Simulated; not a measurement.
# Geometry relaxation, with input and output: C$_{3}$H$_{7}$FOSSi (part 1 of 2)

The run: geometry relaxation of C$_{3}$H$_{7}$FOSSi, SMILES FC([SiH3])C1OCS1. Method and program: RKS PBE-D4/STO-3G.

It belongs to a series of runs on one base structure; here: start relaxed. Figures and captions count atoms from 1; the log counts them from 0 in places.

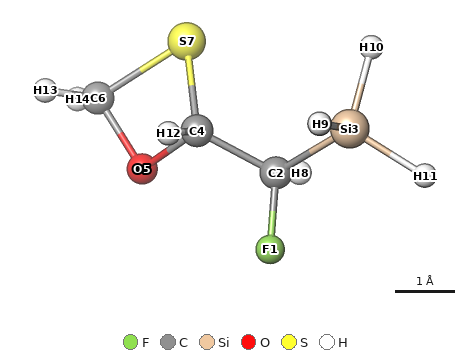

*The structure as given in the input (ball-and-stick view, seen at a tilt; atoms are numbered from 1 in the order of the input).*

Bond lengths as drawn: C–C 1.52 Å, C–F 1.37 Å, C–H 1.08 to 1.10 Å, C–O 1.45 to 1.52 Å, C–S 1.79 to 1.82 Å, C–Si 1.83 Å and H–Si 1.48 to 1.55 Å.

### The input
```yaml
crystal:
  periodic: [false, false, false]
  atoms:
    - { symbol: F, position_ang: [-0.6738, -1.5381, 1.3629] }
    - { symbol: C, position_ang: [-0.002, -1.0124, 0.2904] }
    - { symbol: Si, position_ang: [1.7632, -1.3178, 0.6619] }
    - { symbol: C, position_ang: [-0.3047, 0.4668, 0.115] }
    - { symbol: O, position_ang: [-1.7692, 0.5938, -0.2708] }
    - { symbol: C, position_ang: [-1.6005, 1.7768, -1.0878] }
    - { symbol: S, position_ang: [0.087, 1.199, -1.4693] }
    - { symbol: H, position_ang: [-0.26, -1.5839, -0.5873] }
    - { symbol: H, position_ang: [2.2369, -0.492, 1.887] }
    - { symbol: H, position_ang: [2.6691, -0.9484, -0.4473] }
    - { symbol: H, position_ang: [2.0409, -2.7535, 0.9983] }
    - { symbol: H, position_ang: [-0.1321, 1.0815, 1.0141] }
    - { symbol: H, position_ang: [-1.7358, 2.7191, -0.535] }
    - { symbol: H, position_ang: [-2.3317, 1.7801, -1.9032] }
basis:
  gaussian: { orbitals: STO-3G }
hamiltonian:
  xc: pbe
  dispersion: d4
relax:
  f_tol: 0.02
  max_steps: 40
scf:
  lower_state_search: "off"
```

Launch command:
```bash
dft run input.yaml --threads 1 --pin off --max-ram 2048MiB --backend cpu --events-out ev --progress --plain --runs-dir out
```

### The program's output
```
The last accepted step is kept in [file] (removed where the run ends without a failure and the disk answers)
Engine: dft, aarch64-unknown-linux-gnu
Functional definition: PBE
  parameter kappa = 0.804
  parameter beta = 0.06672455060314922
  exchange = pbe_x(kappa = kappa, mu = beta*pi^2/3)
  correlation = pbe_c(beta = beta)
these checks for a lower state are left out or cut short: stability, starts, cluster_reference, orbital_swaps, neighbouring_geometries, increment
728 factors; integrals over basis functions are off by at most 1.3e-5 eV
mean field evaluation 1: about -26362.2877 eV, gradient 2.4e1 eV
mean field evaluation 2: about -26359.7343 eV, gradient 3.9e1 eV
mean field evaluation 4: about -26364.2138 eV, gradient 1.1e0 eV
mean field evaluation 8: about -26364.0835 eV, gradient 5.0e-2 eV
mean field evaluation 16: about -26364.0835 eV, gradient 8.3e-6 eV
mean field -26364.08350808 eV, -968.8621987042 hartree, gradient 8.3e-6 eV, S^2 0.000000; 0 other end points of the search recorded, 0 dependent functions left out
the calculation of the forces begins
reference -26364.08353278 eV, -968.8621996121 hartree; 36, 36 occupied and 14, 14 virtual orbitals, 728 factors
relax step   1: F+E_penalty+E_count = -26364.45558167 eV  Δ(F+E_penalty+E_count) = +0.000e0 eV  max|allowed force component| = 4.370e0 eV/Å  Δτ_max = 0.0000 Å  (14 SCF iters, accepted)
these checks for a lower state are left out or cut short: stability, starts, cluster_reference, orbital_swaps, neighbouring_geometries, increment
728 factors; integrals over basis functions are off by at most 1.8e-5 eV
mean field -26365.12497897 eV, -968.9004720537 hartree, gradient 3.8e-6 eV, S^2 0.000000; 0 other end points of the search recorded, 0 dependent functions left out
[... from here on the field's lines of each further geometry are left out, up to the last ...]
relax step   2: F+E_penalty+E_count = -26365.49138295 eV  Δ(F+E_penalty+E_count) = -1.036e0 eV  max|allowed force component| = 8.954e-1 eV/Å  Δτ_max = 0.1959 Å  (24 SCF iters, accepted)
relax step   3: F+E_penalty+E_count = -26365.56796663 eV  Δ(F+E_penalty+E_count) = -7.658e-2 eV  max|allowed force component| = 3.486e-1 eV/Å  Δτ_max = 0.0660 Å  (19 SCF iters, accepted)
relax step   4: F+E_penalty+E_count = -26365.59163129 eV  Δ(F+E_penalty+E_count) = -2.366e-2 eV  max|allowed force component| = 1.724e-1 eV/Å  Δτ_max = 0.0994 Å  (19 SCF iters, accepted)
relax step   5: F+E_penalty+E_count = -26365.60582925 eV  Δ(F+E_penalty+E_count) = -1.420e-2 eV  max|allowed force component| = 1.697e-1 eV/Å  Δτ_max = 0.1244 Å  (18 SCF iters, accepted)
relax step   6: F+E_penalty+E_count = -26365.61536428 eV  Δ(F+E_penalty+E_count) = -9.535e-3 eV  max|allowed force component| = 2.255e-1 eV/Å  Δτ_max = 0.1291 Å  (18 SCF iters, accepted)
relax step   7: F+E_penalty+E_count = -26365.62084391 eV  Δ(F+E_penalty+E_count) = -5.480e-3 eV  max|allowed force component| = 1.886e-1 eV/Å  Δτ_max = 0.0903 Å  (18 SCF iters, accepted)
relax step   8: F+E_penalty+E_count = -26365.62410272 eV  Δ(F+E_penalty+E_count) = -3.259e-3 eV  max|allowed force component| = 1.273e-1 eV/Å  Δτ_max = 0.0836 Å  (18 SCF iters, accepted)
relax step   9: F+E_penalty+E_count = -26365.62555638 eV  Δ(F+E_penalty+E_count) = -1.454e-3 eV  max|allowed force component| = 4.531e-2 eV/Å  Δτ_max = 0.0346 Å  (19 SCF iters, accepted)
relax step  10: F+E_penalty+E_count = -26365.62592516 eV  Δ(F+E_penalty+E_count) = -3.688e-4 eV  max|allowed force component| = 1.880e-2 eV/Å  Δτ_max = 0.0208 Å  (19 SCF iters, accepted)
the calculation of the forces begins
reference -26365.25583846 eV, -968.9052810510 hartree; 36, 36 occupied and 14, 14 virtual orbitals, 729 factors
relax step  11: F+E_penalty+E_count = -26365.62611759 eV  Δ(F+E_penalty+E_count) = -1.924e-4 eV  max|allowed force component| = 2.126e-2 eV/Å  Δτ_max = 0.0282 Å  (19 SCF iters, accepted)
these checks for a lower state are left out or cut short: stability, starts, cluster_reference, orbital_swaps, neighbouring_geometries, increment
729 factors; integrals over basis functions are off by at most 1.8e-5 eV
mean field -26365.25567869 eV, -968.9052751795 hartree, gradient 3.8e-6 eV, S^2 0.000000; 0 other end points of the search recorded, 0 dependent functions left out
the calculation of the forces begins
reference -26365.25570315 eV, -968.9052760786 hartree; 36, 36 occupied and 14, 14 virtual orbitals, 729 factors
relax step  12: F+E_penalty+E_count = -26365.62618864 eV  Δ(F+E_penalty+E_count) = -7.105e-5 eV  max|allowed force component| = 1.164e-2 eV/Å  Δτ_max = 0.0231 Å  (19 SCF iters, accepted)
```

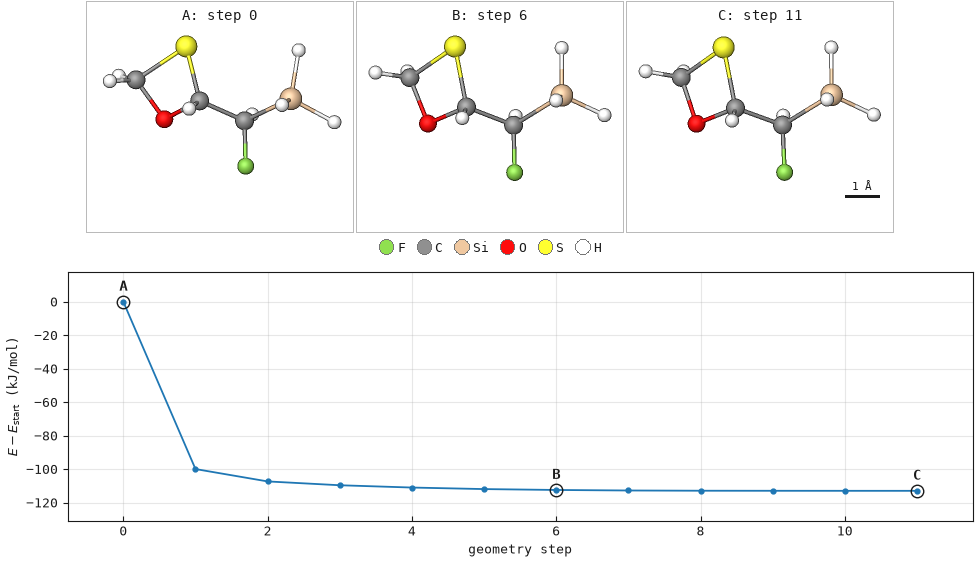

*Frames of the relaxation (ball-and-stick view, seen at a tilt) above the curves, on which the letters mark them (the first geometry is step 0 here and step 1 in the log).*

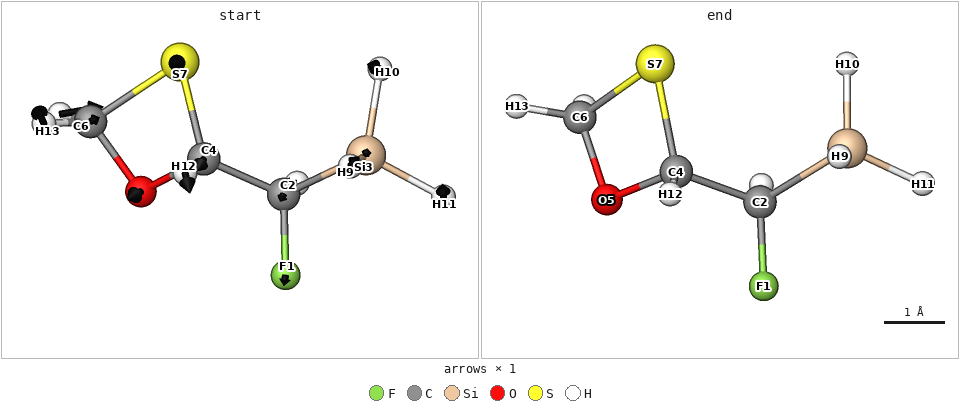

*Before (left) and after (right) the relaxation, at one scale (ball-and-stick view, seen at a tilt). The black arrows give the displacements, at true length.*

The energy falls by 112.9 kJ/mol in 11 geometry steps. Largest force component: 4.4 eV/Å at the start, 0.012 eV/Å at the end. The atom that moves furthest after the best rigid fit is H14 (0.78 Å). By element the largest moves are H 0.78 Å, S 0.64 Å, O 0.43 Å, C 0.33 Å, F 0.19 Å, Si 0.14 Å. Among the contacts that change: C2–Si3 1.830 → 1.933 Å, Si3–H9 1.552 → 1.455 Å, C2–C4 1.520 → 1.597 Å, C4–S7 1.789 → 1.854 Å. Among the angles that change: F1–C2–Si3 104.5° → 112.8°, O5–C4–S7 87.2° → 95.2°, O5–C6–S7 88.1° → 95.9°. (Atoms are counted from 1 in the order of the input.)

```
Total energy: -26365.62621310 eV, -968.9188920682 hartree
Atom 0 at    -0.817926    -1.616450     1.457481 Å, force    -0.000223     0.000287    -0.001120 eV/Å
Atom 1 at    -0.087329    -0.997108     0.410007 Å, force    -0.004697     0.006463    -0.000019 eV/Å
Atom 2 at     1.815736    -1.312948     0.533984 Å, force     0.004335    -0.001039     0.001387 eV/Å
Atom 3 at    -0.400174     0.569122     0.417533 Å, force     0.003956    -0.011636     0.003508 eV/Å
Atom 4 at    -1.833798     0.866750     0.053035 Å, force    -0.004441     0.005604    -0.008557 eV/Å
Atom 5 at    -1.495814     1.655698    -1.179230 Å, force    -0.008382    -0.002673     0.007789 eV/Å
Atom 6 at     0.333671     1.546893    -0.976617 Å, force     0.005996     0.001368    -0.003478 eV/Å
Atom 7 at    -0.448107    -1.392616    -0.582195 Å, force    -0.000894     0.002640    -0.000087 eV/Å
Atom 8 at     2.360423    -0.607858     1.683966 Å, force     0.001728     0.002161    -0.001261 eV/Å
Atom 9 at     2.470470    -0.837735    -0.675633 Å, force     0.001437    -0.000263     0.001096 eV/Å
Atom 10 at     2.061521    -2.738859     0.683380 Å, force    -0.001622    -0.000762    -0.000048 eV/Å
Atom 11 at    -0.165905     0.968534     1.443003 Å, force    -0.000336     0.000044    -0.001150 eV/Å
Atom 12 at    -1.912558     2.696159    -1.128461 Å, force     0.001387    -0.003403    -0.000314 eV/Å
Atom 13 at    -1.892912     1.171416    -2.111352 Å, force     0.001756     0.001207     0.002253 eV/Å
Dipole moment:     0.201636     0.056727    -0.171926 e Å
Checks for a lower state left out: stability, starts, cluster_reference, orbital_swaps, neighbouring_geometries, increment
```

### Trajectory as extended XYZ (Å, eV, eV/Å), 12 frames, from step=1 to step=12
```
14
Properties=species:S:1:pos:R:3:forces:R:3 step=1 energy=-26364.45558
F    -0.6738   -1.5381    1.3629   -2.1791  -0.9685   2.5112
C    -0.0020   -1.0124    0.2904    1.0378   0.0643   0.2203
Si    1.7632   -1.3178    0.6619    4.3704   0.0338   1.6629
C    -0.3047    0.4668    0.1150   -2.1317   0.1543  -0.9291
O    -1.7692    0.5938   -0.2708   -2.2881  -1.5492   2.6605
C    -1.6005    1.7768   -1.0878    0.4328  -0.3304  -0.8996
S     0.0870    1.1990   -1.4693    2.5122   2.0022  -2.0728
H    -0.2600   -1.5839   -0.5873   -0.6524  -0.3987  -1.8917
H     2.2369   -0.4920    1.8870   -0.8083  -0.9709  -1.5265
H     2.6691   -0.9484   -0.4473   -0.3911  -0.1157   0.2652
H     2.0409   -2.7535    0.9983   -0.4524   0.9207  -0.3121
H    -0.1321    1.0815    1.0141    0.5799   0.2432   0.6597
H    -1.7358    2.7191   -0.5350    0.4115   0.8914   0.4676
H    -2.3317    1.7801   -1.9032   -0.4415   0.0237  -0.8156
14
Properties=species:S:1:pos:R:3:forces:R:3 step=2 energy=-26365.49138
F    -0.7407   -1.5819    1.4107   -0.3498  -0.0731   0.3026
C     0.0056   -1.0473    0.3316   -0.3302  -0.4370  -0.4576
Si    1.8499   -1.3044    0.6635    0.7327  -0.2459  -0.0090
C    -0.3698    0.4484    0.1250   -0.5513   0.4671   0.8954
O    -1.8705    0.6466   -0.1117    0.6715   0.0505  -0.0410
C    -1.6087    1.7388   -1.1022   -0.1991   0.5569  -0.1422
S     0.1594    1.3132   -1.4062    0.1180   0.0751  -0.3866
H    -0.2862   -1.5654   -0.6176   -0.0430  -0.2509  -0.1755
H     2.1984   -0.5105    1.8260    0.1287   0.0403   0.0670
H     2.6921   -0.9304   -0.4703   -0.1198   0.0161   0.0741
H     2.0357   -2.7218    0.9563    0.0668   0.1327  -0.0114
H    -0.0711    1.0184    1.0514   -0.0166   0.0163  -0.0250
H    -1.7045    2.7712   -0.6511   -0.0793  -0.2247   0.0198
H    -2.3024    1.6961   -1.9765   -0.0287  -0.1233  -0.1105
```

Run time: the PBE-D4/STO-3G relaxation behind this (14 atoms in its input) took 45 s on one thread of Arm Neoverse V1, with a peak memory of 0.16 GiB. The host was shared with other jobs. The program was a development build.
